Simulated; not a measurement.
**C₄H₄O (SMILES C=CC=C=O): density, localisation and related maps**

Input

```
crystal:
  periodic: [false, false, false]
  atoms:
    - {symbol: C, position_ang: [-0.997220, -0.511572, -1.826326]}
    - {symbol: C, position_ang: [0.010785, -1.344454, -1.480263]}
    - {symbol: C, position_ang: [1.049146, -1.813705, -2.390405]}
    - {symbol: C, position_ang: [2.043238, -2.636122, -2.046578]}
    - {symbol: O, position_ang: [2.921958, -3.359174, -1.755703]}
    - {symbol: H, position_ang: [-1.100575, -0.122557, -2.851787]}
    - {symbol: H, position_ang: [-1.747135, -0.197966, -1.086354]}
    - {symbol: H, position_ang: [0.073211, -1.708115, -0.440602]}
    - {symbol: H, position_ang: [1.051670, -1.491488, -3.445774]}
basis:
  gaussian:
    orbitals: def2-TZVPD
hamiltonian:
  xc: {name: PBE0}
output: {forces: true, orbitals: {seedname: orbitals}}
```

Command:

```sh
dft run input.yaml --threads 1 --pin off --max-ram 2610MiB --events-out events.jsonl --progress --plain --runs-dir runs
```

Geometry: PBE-D3(BJ)/def2-SVP.

Method: isolated molecule in a Gaussian basis; Kohn-Sham density functional theory, functional PBE0.

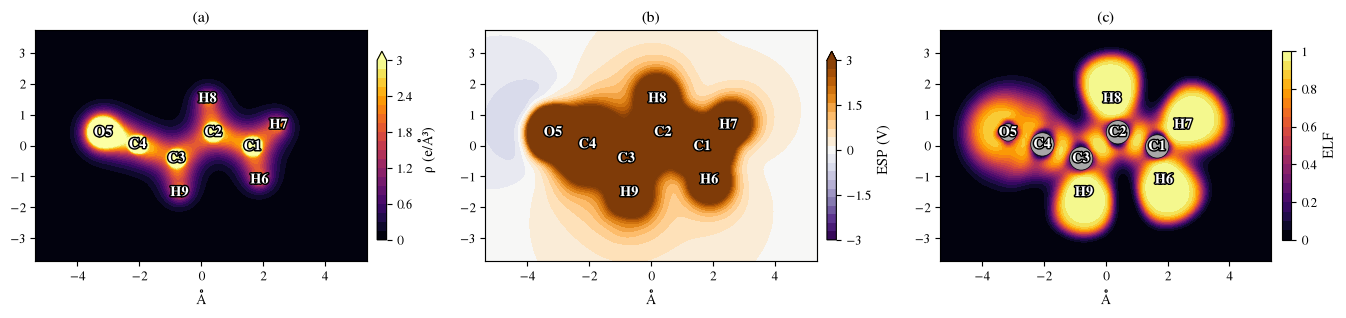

Figure 1. (a) total electron density; (b) electrostatic potential; (c) electron localisation function on the molecular plane. Grey discs cover the atomic cores in the ELF map.

Question: Interpret the plot.

Answer: The section cuts through C, O and H sites. C–O (1.17 Å): ρ is about 3.6 e/Å³ halfway; the ELF peaks at about 0.85 between the atoms; a short, multiple covalent bond. C–C (1.34 Å): ρ is about 2.2 e/Å³ halfway; the ELF peaks at about 0.90 between the atoms: a multiple bond. C–H (1.10 Å): ρ is about 2 e/Å³ halfway; the ELF climbs to about 1 towards the hydrogen, as it does in any bond to H (a covalent bond by its length). C–C (1.46 Å): ρ is about 1.8 e/Å³ halfway; the ELF peaks at about 0.95 between the atoms (localised, covalent bonding). The ELF also peaks beside O5, away from the bonds: lone-pair regions. In this plane, outside the dense part of the molecule, the potential is most negative (−0.7 V) near O5.

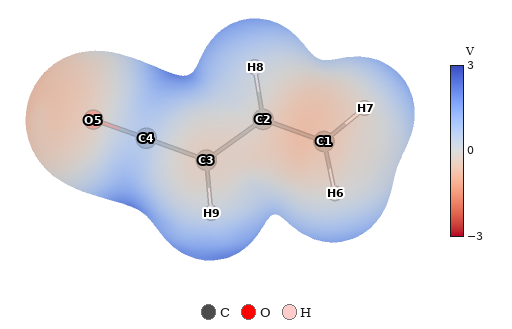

Figure 2. The electrostatic potential painted on the density surface at 0.004 e/bohr³, seen across its widest extent; the colour scale runs from red (negative) to blue (positive).

Question: Where is the surface potential most negative and most positive?

Answer: The most negative region (about −0.8 V) lies over the π face of C1 and C2, the most positive (about +2.1 V) over C4 and H9.

Question: What dipole moment does the calculation give?

Answer: Its dipole moment is 1.00 D.

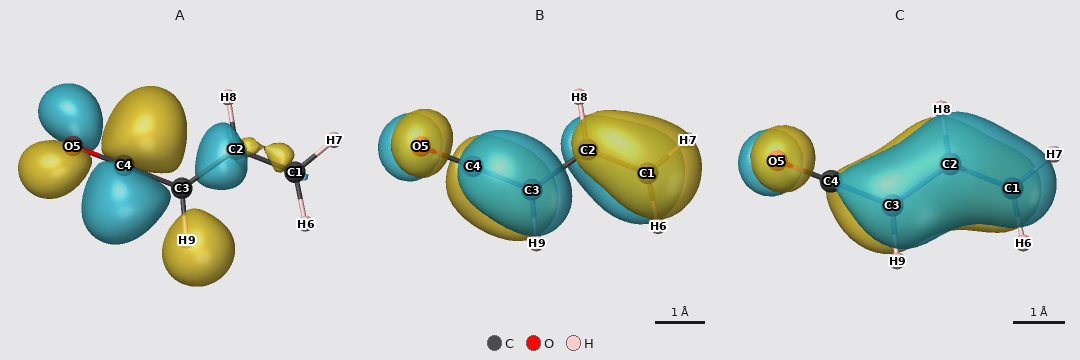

Figure 3. Three frontier orbitals at ±0.1 Å⁻³ᐟ² (yellow and cyan are the two phases), in no order.

Question: Order the three orbitals by energy and name them.

Answer: C is the HOMO−1 (−9.22 eV). It lies mainly on C2 (about 35 %), C3 (about 25 %), C1 (about 20 %) and O5 (about 10 %); it changes sign across the molecular plane (π type); π-bonding across C1–C2 and C2–C3. B is the HOMO (−6.36 eV). It lies mainly on C1 (about 25 %), C3 (about 25 %), C4 (about 15 %), O5 (about 15 %) and C2 (about 15 %); it changes sign across the molecular plane (π type); π-bonding across C1–C2 and C3–C4; π-antibonding (a node) across C2–C3 and C4–O5. A is the LUMO (−1.38 eV). By Hirshfeld shares it lies mainly on C4 (about 45 %), O5 (about 30 %), C3 (about 10 %) and H9 (about 5 %); it is symmetric in the molecular plane (an in-plane orbital: σ, lone-pair or in-plane π type).

Question: What is the HOMO–LUMO gap?

Answer: 4.98 eV between the orbital energies.

Run time: the run behind this (9 atoms in its input) took 30 s (wall time) on one thread of AMD EPYC (Zen 3). The host was shared, and the program was a development build.
